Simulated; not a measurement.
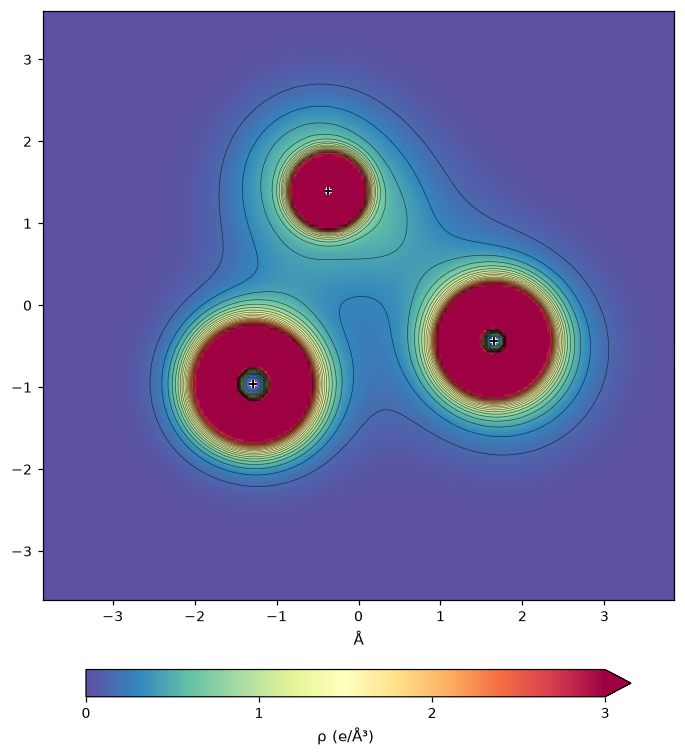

The electron density on a plane through atoms (crosses mark nuclei in the plane).

Computed with an electronic-structure code, isolated molecule in a Gaussian basis; Kohn-Sham density functional theory, functional PBE0.

Candidates:
A. AgSiSn (charge +1)
B. C₂H₆BLi
C. C₂F₂O

**Which candidate gave the map?**

Candidate A: AgSiSn on the molecular plane, which holds Ag, Si and Sn. Si–Ag (2.53 Å): ρ at the midpoint is about 0.41 e/Å³. Si–Sn (2.73 Å): ρ is about 0.41 e/Å³ halfway.

Cost: 3 timed runs behind this (inputs of 3 to 10 atoms) took 9.9 to 16 s of wall time each, on one thread of Intel Xeon at 2.5 GHz (Skylake/Cascade Lake). The hosts were shared with other jobs. The program was a development build.
